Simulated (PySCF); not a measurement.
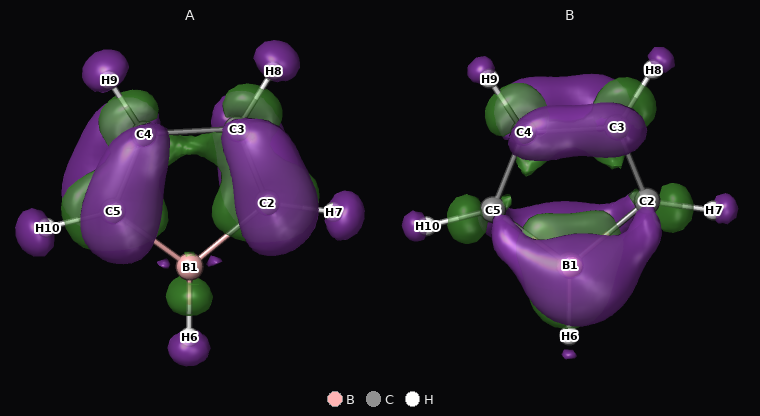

Figure. C4H5B, SMILES `B1C=CC=C1`. The two Fukui functions at ±0.03 e/Å³ (purple positive, green negative).

Method: ωB97X/def2-SVPD; geometry: GFN2-xTB; program: PySCF. No frequency check shows the geometry to be a minimum.

Cartesian coordinates (Å):

```
B1       0.0033    1.3315    0.0000
C2      -1.2288    0.3484    0.0000
C3      -0.7457   -0.8976    0.0000
C4       0.7418   -0.9005    0.0000
C5       1.2298    0.3436    0.0000
H6       0.0064    2.4965    0.0000
H7      -2.2847    0.5661    0.0000
H8      -1.3101   -1.8176    0.0000
H9       1.3026   -1.8227    0.0000
H10      2.2865    0.5571    0.0000
```

Q: Which panel is f⁻ (electron removed) and which f⁺ (electron added)?

A: A is f⁻, B is f⁺. f⁻ (Hirshfeld-condensed) is largest on C2 and C5 (0.18 each) and C3 and C4 (0.12 each); the vertical ionisation energy is 8.77 eV (the stability of the cation's solution wasn't checked). f⁺ (Hirshfeld-condensed) is largest on B1 (0.28); the vertical electron affinity is 0.93 eV (the stability of the anion's solution wasn't checked).

Q: What chemical potential and hardness follow from the two energies?

A: μ = −(I + A)/2 = −4.85 eV and η = I − A = 7.84 eV.

The PySCF run behind this (10 atoms in its input) took 61 s (wall time) on one thread of Intel Xeon Platinum 8259CL (Skylake/Cascade Lake). The host was shared with other jobs, which can slow a run.
